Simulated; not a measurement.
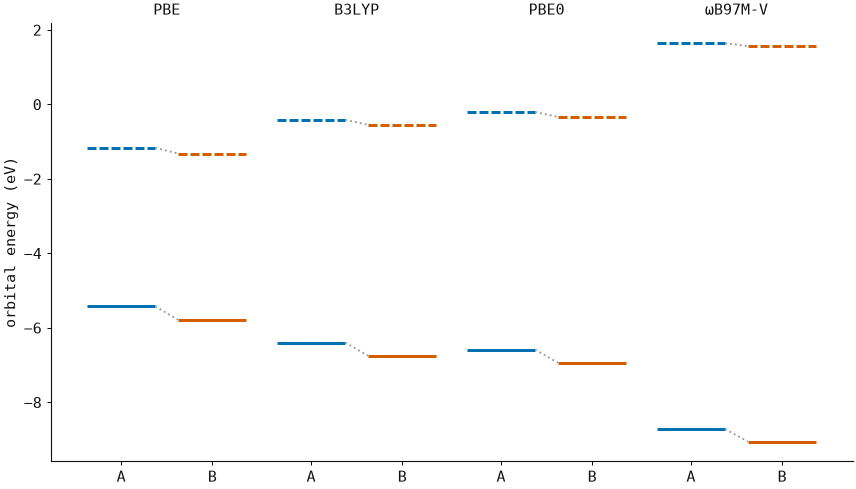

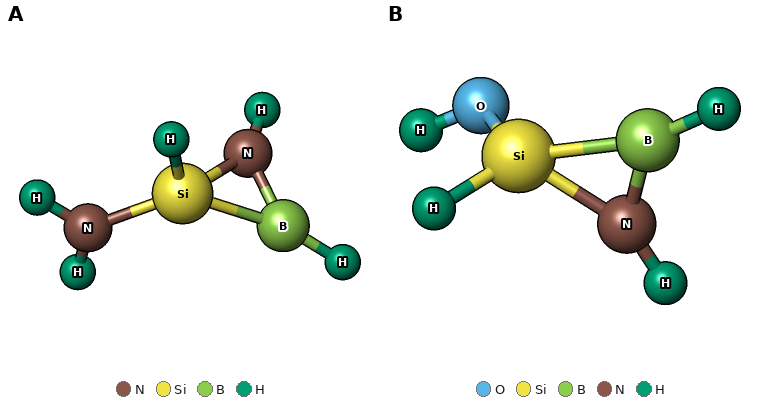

One change: A, BSiN₂H₅ (SMILES N[Si@H]1BN1), becomes B, BSiNH₄O (SMILES O[Si@@H]1BN1). NH₂ on Si is replaced by OH. HOMO (solid) and LUMO (dashed) computed in def2-TZVPP at PBE0-D4/def2-TZVP geometries, both minima by their frequencies, gas phase. Empty levels above zero depend strongly on the basis.

Question: What does the change do to HOMO and LUMO?

Answer: PBE: the HOMO falls by 0.37 eV, the LUMO falls by 0.15 eV, and the separation goes from 4.26 to 4.47 eV. B3LYP: the HOMO falls by 0.36 eV, the LUMO falls by 0.13 eV, and the separation goes from 5.98 to 6.20 eV. PBE0: the HOMO falls by 0.35 eV, the LUMO falls by 0.13 eV, and the separation goes from 6.38 to 6.60 eV. ωB97M-V: the HOMO falls by 0.34 eV, the LUMO falls by 0.07 eV, and the separation goes from 10.36 to 10.62 eV.

Question: Do the functionals agree on the effect?

Answer: They agree on the direction for both levels; the HOMO shift lies between −0.37 and −0.34 eV and the LUMO shift between −0.15 and −0.07 eV, while the separations themselves differ by up to 6.2 eV between functionals.
